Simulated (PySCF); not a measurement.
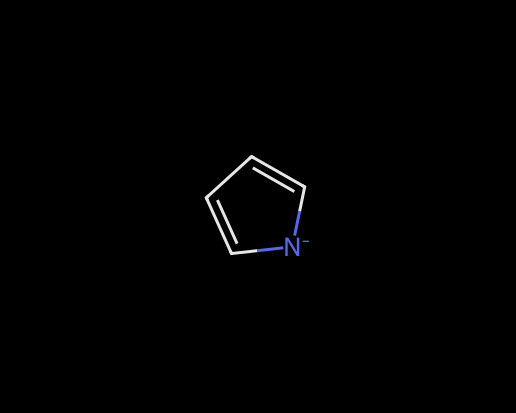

A structural formula. The species has charge −1 and is a spin singlet.

Transcribe the drawing into SMILES.

Answer. c1cc[n-]c1

Give the formula, hydrogens included.

Answer. C4H4N, charge -1.

The parts below concern this one geometry. Atoms keep their numbers from picture to picture. The computed structure is the end point of a PBE0-D3(BJ)/def2-SVP optimisation. No frequency run is at hand to confirm it as a minimum.

**Geometry**

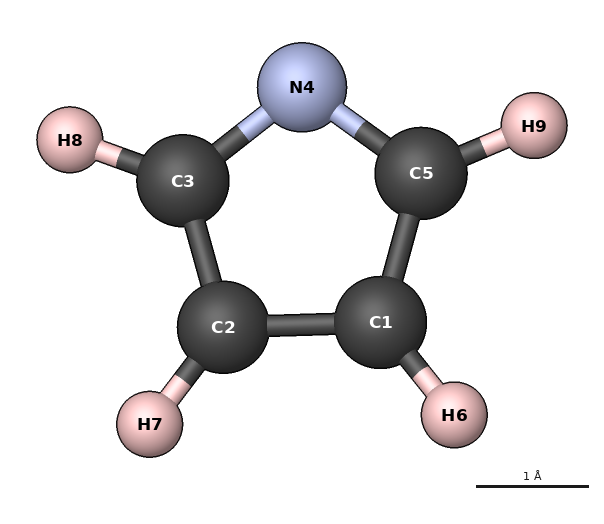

Atoms carry their numbers in the input. No frequency run is at hand to confirm it as a minimum.

How are the neighbours of atom 1 arranged?

Answer. C1 has 3 neighbours (C2 at 1.42, C5 at 1.40, H6 at 1.09 Å); the arrangement is trigonal planar.

What is the geometry at C3?

Answer. C3 has 3 neighbours (C2 at 1.40, N4 at 1.35, H8 at 1.10 Å); the arrangement is trigonal planar.

Describe the coordination of atom 4.

Answer. N4 has 2 neighbours (C3 at 1.35, C5 at 1.35 Å); the arrangement is bent.

What is the dihedral angle C2–C3–N4–C5?

Answer. 0° in size, that is syn (eclipsed).

**Levels of theory compared**

No frequency run is at hand to confirm it as a minimum. Program: PySCF 2.14.0.

At this fixed geometry, give HOMO energy (eV) at these levels: PBE0/def2-SVPD; PBE0/def2-SVPD in benzene (IEF-PCM); PBE0/def2-SVPD in cyclohexane (IEF-PCM); PBE0/pcSseg-1 in benzene (IEF-PCM); PBE0/pcSseg-1 in cyclohexane (IEF-PCM).

| level | HOMO energy (eV) |
| --- | --- |
| PBE0/def2-SVPD | −0.19 |
| PBE0/def2-SVPD in benzene (IEF-PCM) | −2.92 |
| PBE0/def2-SVPD in cyclohexane (IEF-PCM) | −2.65 |
| PBE0/pcSseg-1 in benzene (IEF-PCM) | −2.79 |
| PBE0/pcSseg-1 in cyclohexane (IEF-PCM) | −2.51 |

**NMR shielding**

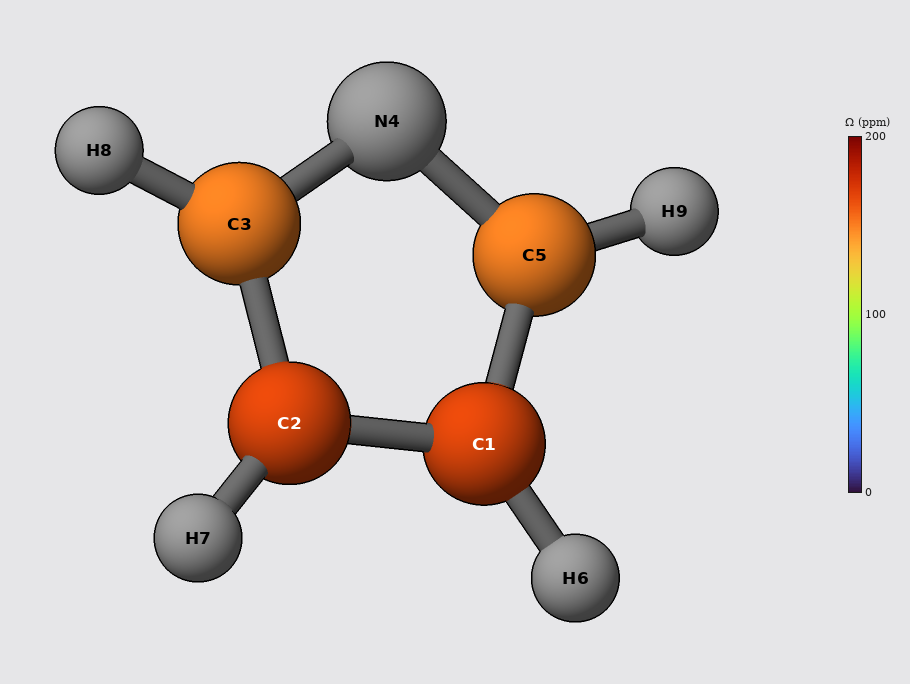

The C atoms are coloured by the span of their shielding tensor. No frequency run is at hand to confirm it as a minimum. Method: GIAO PBE0/pcSseg-1 NMR shielding, non-relativistic, IEF-PCM benzene (PySCF 2.14.0). Principal shieldings σ11 ≤ σ22 ≤ σ33, span Ω = σ33 − σ11, skew κ = 3(σiso − σ22)/Ω.

Which C atom has the most anisotropic shielding?

Answer. C1, C2, with a span of 165 ppm.

Give the shielding tensors of the C atoms.

```
  atom    σ11   σ22    σ33  σiso      Ω      κ
C1, C2   −5.0  88.0  160.2  81.0  165.2  −0.13
C3, C5  −24.4  71.5  124.6  57.2  149.0  −0.29
```

Shieldings and span in ppm.

**Charges**

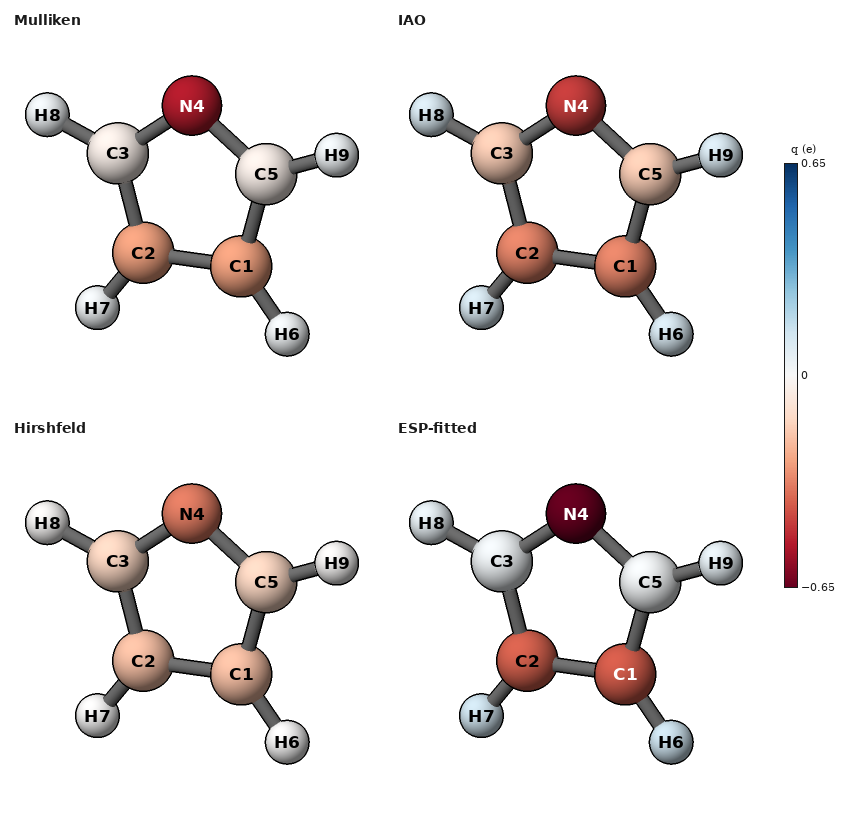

Atomic charges of one calculation by 4 schemes, on one colour scale. No frequency run is at hand to confirm it as a minimum. Level of theory: PBE0/pcSseg-1 in benzene (IEF-PCM) (PySCF 2.14.0).

Which scheme gives the most polar picture (largest mean size of the charges)?

Answer. The ESP-fitted charges are the largest in size here, and the Hirshfeld charges the smallest.

On which atom do the schemes disagree most?

Answer. On N4 (from −0.65 to −0.33 e).

List the charges (e), one line for each set of equivalent atoms.

| atom | Mulliken | IAO | Hirshfeld | ESP-fitted |
| --- | --- | --- | --- | --- |
| C1, C2 | −0.26 | −0.32 | −0.19 | −0.40 |
| C3, C5 | −0.04 | −0.16 | −0.14 | 0.03 |
| N4 | −0.51 | −0.45 | −0.33 | −0.65 |
| H6, H7 | 0.03 | 0.11 | 0.00 | 0.14 |
| H8, H9 | 0.03 | 0.10 | −0.01 | 0.05 |

Mulliken values depend strongly on the basis set and can even reverse the polarity of a bond.

Wall-clock times with 9 atoms in the input: PBE0/pcSseg-1 NMR shielding (2 runs), 13 to 18 s each; PBE0-D3(BJ)/def2-SVP geometry optimisation, 18 s; TDDFT PBE0/def2-SVPD (3 runs), 20 to 22 s each. They ran on one thread (processor not recorded). The times give a sense of scale, and aren't a controlled comparison.
